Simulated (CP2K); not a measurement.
# NEXAFS of nitryl fluoride from linear-response TDDFT, part 3 of 3

Wanted: line positions and strengths at the N K and O K edges of nitryl fluoride.

CP2K 2026.2; core excitations of nitryl fluoride by linear-response TDDFT with core-valence separation.

So far. Step 7 (Another functional, N K edge): Against PBEh(45%) in aug-cc-pVTZ, the leading line moves by -6.11 eV, to 393.97 eV; the strength of N2's goes from 0.0764 to 0.0653. The next line of N2 over the strength cut lies 1.39 eV higher, against 1.46. Step 9 (Another basis, N K edge): Against PBEh(45%) in aug-cc-pVTZ, the leading line moves by +0.39 eV, to 400.47 eV; the strength of N2's goes from 0.0764 to 0.0727. The next line of N2 over the strength cut lies 1.54 eV higher, against 1.46.

## Step 10: Another basis, O K edge (continued)

Level of this step: core excitations by linear-response TDDFT with core-valence separation, all-electron GAPW, PBEh(45%) (CP2K).

Against PBEh(45%) in aug-cc-pVTZ, the leading lines move by -0.49 eV (O3, to 527.18) and -0.48 eV (O4, to 527.21).

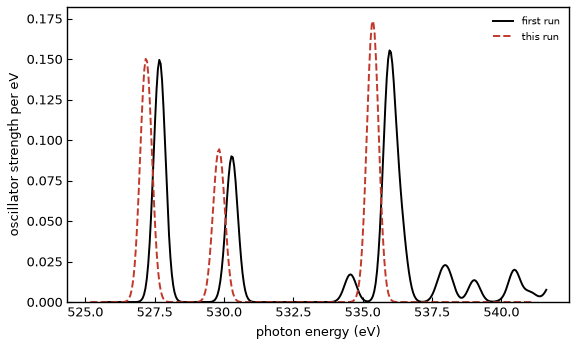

This run beside the first.

## Step 11: Another basis, N K edge

Changed: basis from aug-cc-pVTZ to pc-2.

The input, run.inp:

```
&GLOBAL
  PROJECT mol
  RUN_TYPE ENERGY
  PRINT_LEVEL LOW
  PREFERRED_DIAG_LIBRARY SCALAPACK
&END GLOBAL
&FORCE_EVAL
  &DFT
    BASIS_SET_FILE_NAME EMSL_BASIS_SETS
    POTENTIAL_FILE_NAME POTENTIAL
    AUTO_BASIS RI_XAS MEDIUM
    CHARGE 0
    &MGRID
      CUTOFF 300
      REL_CUTOFF 50
      NGRIDS 5
    &END MGRID
    &QS
      METHOD GAPW
    &END QS
    &POISSON
      PERIODIC NONE
      PSOLVER WAVELET
    &END POISSON
    &SCF
      SCF_GUESS ATOMIC
      EPS_SCF 1.0E-07
      MAX_SCF 60
    &END SCF
    &XC
      &XC_FUNCTIONAL
        &HYB_GGA_XC_PBEH
          _BETA 0.45
        &END HYB_GGA_XC_PBEH
      &END XC_FUNCTIONAL
      &HF
        FRACTION 0.45
        &MEMORY
          MAX_MEMORY 3600
        &END MEMORY
      &END HF
    &END XC
    &XAS_TDP
      &DONOR_STATES
        DEFINE_EXCITED BY_INDEX
        ATOM_LIST 2
        STATE_TYPES 1s
        N_SEARCH 4
        LOCALIZE
      &END DONOR_STATES
      TAMM_DANCOFF T
      N_EXCITED 30
      GRID N 150 200
      &KERNEL
        RI_REGION 3
        &XC_FUNCTIONAL
          &HYB_GGA_XC_PBEH
            _BETA 0.45
          &END HYB_GGA_XC_PBEH
        &END XC_FUNCTIONAL
        &EXACT_EXCHANGE
          FRACTION 0.45
        &END EXACT_EXCHANGE
      &END KERNEL
    &END XAS_TDP
    &LOCALIZE
    &END LOCALIZE
  &END DFT
  &SUBSYS
    &CELL
      ABC 11 11 11
      PERIODIC NONE
    &END CELL
    &TOPOLOGY
      &CENTER_COORDINATES
      &END CENTER_COORDINATES
    &END TOPOLOGY
    &COORD
      F    -1.115324   -0.778585    0.127155
      N     0.133030    0.091139   -0.014443
      O    -0.143784    1.251983   -0.010987
      O     1.126078   -0.564537   -0.101725
    &END COORD
    &KIND F
      BASIS_SET pc-2
      POTENTIAL ALL
    &END KIND
    &KIND N
      BASIS_SET pc-2
      POTENTIAL ALL
    &END KIND
    &KIND O
      BASIS_SET pc-2
      POTENTIAL ALL
    &END KIND
  &END SUBSYS
&END FORCE_EVAL
```

The run is started by

```console
> OMP_NUM_THREADS=2 cp2k.psmp -i run.inp -o run.out
```

Numbers of over 12 decimals in the logs are rounded to 6 here.

The program printed:

```text
 [... SCF ...]
 Total energy:                                              -304.686622
 [...]
  # Start of calculations for donor state of type 1s for atom   2 of kind N
    The following localized MO(s) have been associated with the donor state(s)
    based on the overlap with the components of a minimal STO basis:
                                             Spin   MO index     overlap(sum)
                                                1          4          0.99833
    The next best overlap for spin 1 is 0.00000 for MO with index    1
    Mulliken population analysis retricted to the associated MO(s) yields:
                                                  Spin  MO index     charge
                                                     1         4      0.999
    Calculations done:
    First singlet XAS excitation energy (eV):                400.017272
  !===========================================================================!
  !     End of TDDFPT driven X-rays absorption spectroscopy calculations      !
  !===========================================================================!
 ENERGY| Total FORCE_EVAL ( QS ) energy [hartree]           -304.686622
```

Wall time 29 s (2 threads of AMD EPYC 9R14 (Zen 4), shared host); peak memory 1.2 GiB.

Against PBEh(45%) in aug-cc-pVTZ, the leading line moves by -0.06 eV, to 400.02 eV.

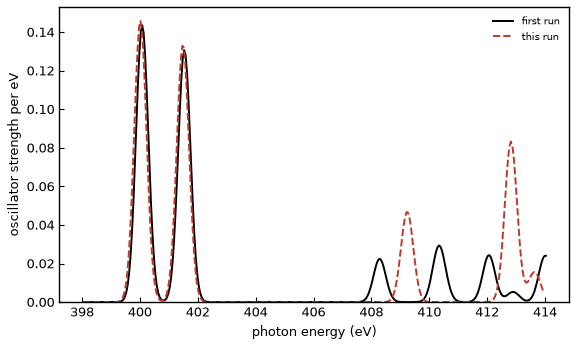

This run beside the first.

## Step 12: The N K edge level by level

| level | exact exchange (%) | N2 (eV) |
| --- | --- | --- |
| PBE0 | 25 | 393.97 |
| PBEh(45%) | 45 | 400.08 |
| PBEh(45%) + GW2X | 45 | 404.27 |

Leading lines.

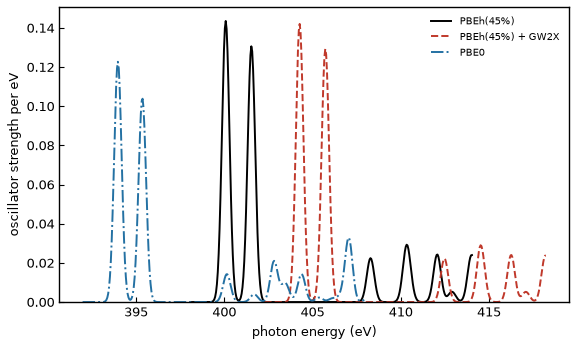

The spectrum at each level.

## Step 13: The O K edge level by level

| level | exact exchange (%) | O3 (eV) | O4 (eV) |
| --- | --- | --- | --- |
| PBEh(45%) | 45 | 527.67 | 527.69 |
| PBEh(45%) + GW2X | 45 | 530.62 | 530.64 |

Leading lines.

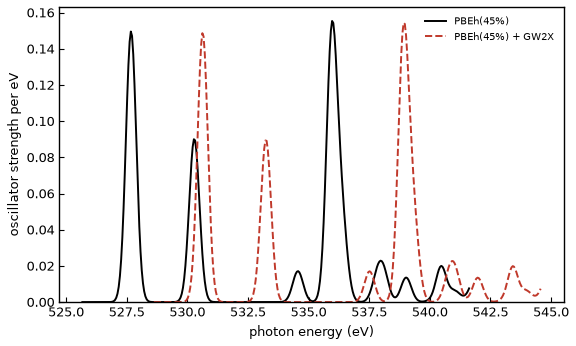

The spectrum at each level.

## Step 14: What came out

| Quantity | Value |
| --- | --- |
| N 1s ionisation energy, PBEh(45%) + GW2X | N2 414.71 eV |
| O 1s ionisation energy, PBEh(45%) + GW2X | O3 539.42 and O4 539.43 eV |
| N K edge, leading lines, PBEh(45%) + GW2X | N2 404.27 eV |
| O K edge, leading lines, PBEh(45%) + GW2X | O3 530.62 eV and O4 530.64 eV |

At the N K edge the leading line of N2 moves from 394.0 eV (PBE0) to 400.1 eV (PBEh(45%)); with GW2X it lies at 404.3 eV (PBEh(45%)). At PBEh(45%) + GW2X the leading lines run from O3 (bonded to N) to O4 (bonded to N) over 0.02 eV. Lines are vertical, at one geometry, with no vibrational structure. GW2X ionisation energies and lines can be off by 1 to 2 eV either way, and a good line position may hide errors that cancel. These values hold no scalar relativity, about 0.2 eV for N 1s. Rydberg lines, and the discretised continuum above threshold, depend on the basis and the box.

[Banner, clock and machine lines of the logs are left out without a mark of their own.]

[Logs are printed without paths, hosts, clocks, repeated set-up lines and the standing remarks that a program may print on its own settings, such as how far it seeks lower states.]

[Hosts, paths, dates, database ids (printed as entryN), source tags and the programs' standing remarks are cut or masked in the printed files.]
